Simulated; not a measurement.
# ClFGeH₂ (SMILES [F][GeH2][Cl]): what the fields show

Input file:

```
crystal:
  periodic: [false, false, false]
  atoms:
    - {symbol: F, position_ang: [-0.242032, -0.508017, 1.588614]}
    - {symbol: Ge, position_ang: [0.139880, -0.089238, -0.045484]}
    - {symbol: Cl, position_ang: [-1.390277, 1.244855, -0.698900]}
    - {symbol: H, position_ang: [0.067600, -1.375535, -0.867389]}
    - {symbol: H, position_ang: [1.474730, 0.654234, -0.018342]}
basis:
  gaussian: {orbitals: def2-TZVPP}
hamiltonian: {xc: pbe0, dispersion: d4}
output: {orbitals: {seedname: orbitals}}
```

Run with:

```sh
dft run in.yaml --threads 2 --pin off --events-out ev --progress --plain --max-ram 32768MiB --backend cpu
```

Geometry: PBE0-D4/def2-TZVP.

The calculation used RKS PBE0-D4/def2-TZVPP.

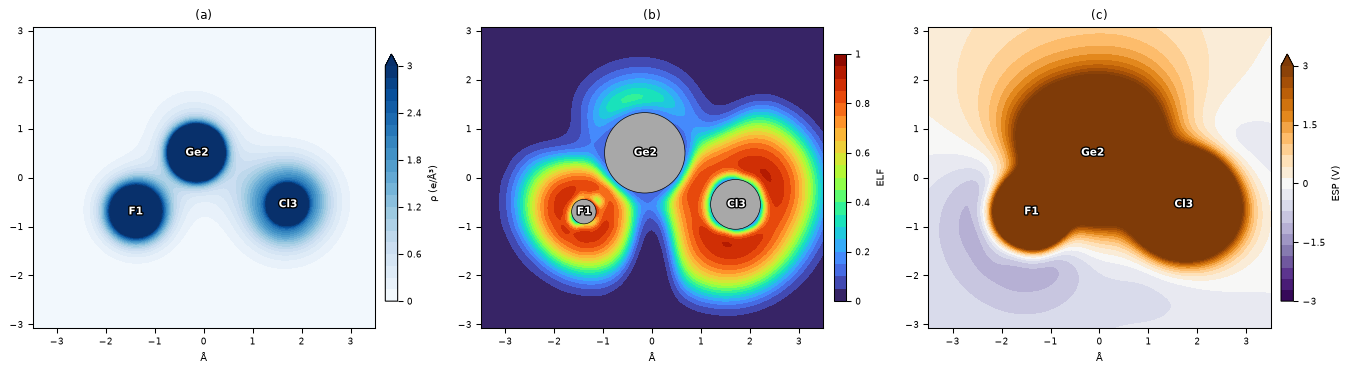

Figure 1. (a) electron density; (b) electron localisation function; (c) electrostatic potential on the plane of atoms F1, Ge2 and Cl3. Grey discs cover the atomic cores in the ELF map.

What does the map show?

The section cuts through F, Ge and Cl sites.
Ge–F (1.73 Å): ρ is about 1 e/Å³ halfway; the ELF peaks at about 0.80 in the valence shell of F, 0.6 Å from its nucleus, and is about 0.25 at the midpoint.
Ge–Cl (2.13 Å): ρ is about 0.81 e/Å³ halfway; the ELF peaks at about 0.85 in the valence shell of Cl, 0.9 Å from its nucleus, and is about 0.70 at the midpoint.
The ELF also peaks beside Cl3 and F1, away from the bonds: lone-pair regions.
In this plane, outside the dense part of the molecule, the potential is most negative (−1.2 V) near F1.

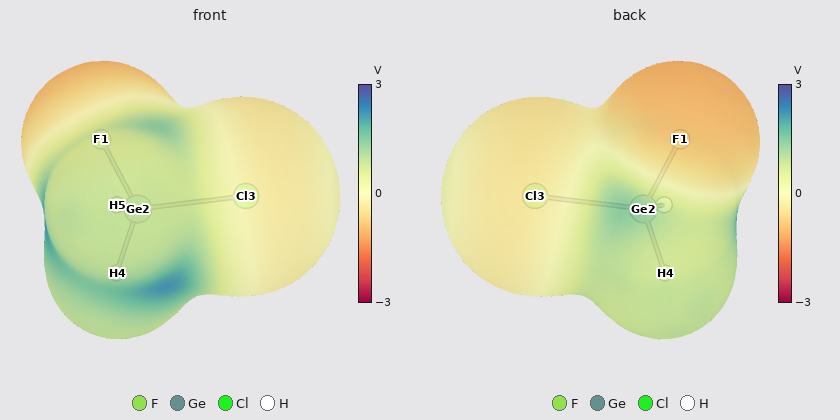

Figure 2. The electrostatic potential painted on the density surface at 0.002 e/bohr³, seen from the front and from behind; red is negative and blue positive.

Which sites attract a positive test charge, and which a negative one?

A positive charge is drawn to the negative regions and a negative charge to the positive ones. The most negative region (about −1.1 V) lies over F1, the most positive (about +2.2 V) over Ge2. Cl3 shows a σ-hole: about +0.2 V at the tip opposite its bond, against about −0.3 V on its flanks.

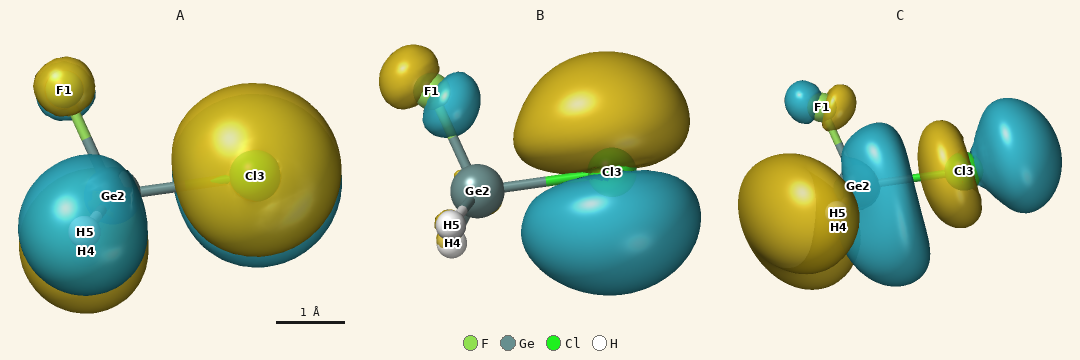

Figure 3. Three frontier orbitals at ±0.08 Å⁻³ᐟ² (yellow and cyan are the two phases), in no order.

Which picture is the HOMO−1, the HOMO and the LUMO?

B is the HOMO−1 (−9.57 eV). Its weight (Hirshfeld) is mainly on Cl3 (about 90 %); largely a lone pair of Cl3. A is the HOMO (−9.22 eV). By Hirshfeld shares it lies mainly on Cl3 (about 70 %), Ge2 (about 15 %), H4 (about 10 %) and H5 (about 10 %); largely a lone pair of Cl3. C is the LUMO (−0.27 eV). Its weight (Hirshfeld) is mainly on Ge2 (about 45 %), Cl3 (about 30 %), H4 (about 10 %) and H5 (about 10 %).

What is the HOMO–LUMO gap?

8.95 eV between the orbital energies.

A run of the PBE0-D4/def2-TZVPP single point behind this (5 atoms in its input) took 1.9 s (wall time) on 2 threads (processor not recorded). The program was a development build.
